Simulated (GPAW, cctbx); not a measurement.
# Structure factors of ZnSiP₂ by PBE, LDA, RPBE and r²SCAN

ZnSiP₂ (space group I4̄2d, No. 122), with a = 5.425 Å and c = 10.526 Å. The same cell was run with PBE, LDA, RPBE and r²SCAN in GPAW, and the bars show how far three structure factors of the conventional cell lie from those by PBE. The cell and the atoms were relaxed with PBE first. Core electrons are frozen as in free atoms, for r²SCAN as in those by PBE.

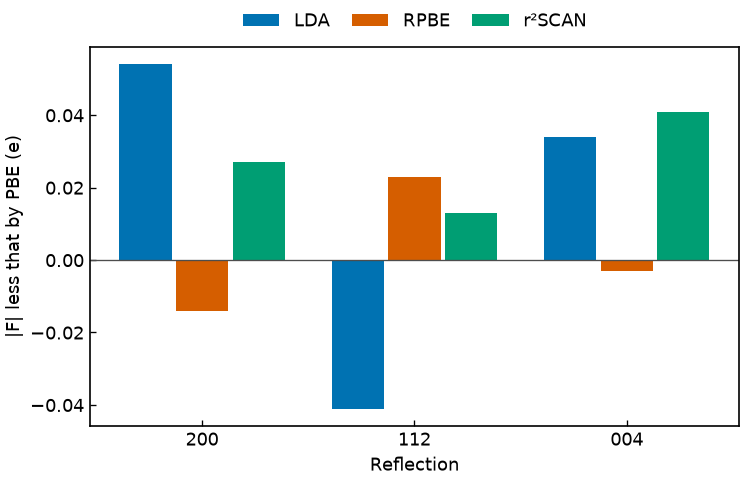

| functional | F(200) (e) | F(112) (e) | F(004) (e) |
| --- | --- | --- | --- |
| PBE | 53.472 | 171.471 | 52.339 |
| LDA | 53.526 | 171.430 | 52.373 |
| RPBE | 53.458 | 171.494 | 52.336 |
| r²SCAN | 53.499 | 171.484 | 52.380 |

The largest difference is 0.054 e, by LDA on 200. For comparison, bonding itself changes |F| of 200 by −0.947 e with PBE, so the choice of functional is a small correction to it.

Values given without a source come from calculations.

Measured cost of the runs behind these results (ZnSiP2), on shared hosts:

| program | run | level | atoms | k-mesh | cutoff | hardware | runs | wall time |
| --- | --- | --- | --- | --- | --- | --- | --- | --- |
| GPAW | SCF and density | PBE | 8 | 4×4×4 | 450 eV | 4 MPI ranks of Arm Neoverse V2 | 1 | 15 s |
| cctbx | structure factors | – | – | – | – | 1 thread of Arm Neoverse V2 | 3 | 0.26 to 0.31 s each |
| GPAW | SCF and density | LDA | 8 | 4×4×4 | 450 eV | 4 MPI ranks of Arm Neoverse V2 | 1 | 14 s |
| GPAW | SCF and density | RPBE | 8 | 4×4×4 | 450 eV | 4 MPI ranks of Arm Neoverse V2 | 1 | 15 s |
| GPAW | SCF and density | r2SCAN | 8 | 4×4×4 | 450 eV | 4 MPI ranks of Arm Neoverse V2 | 1 | 31 s |

Each time is that of one step. Some steps read the files of earlier runs, which need not all be listed here.
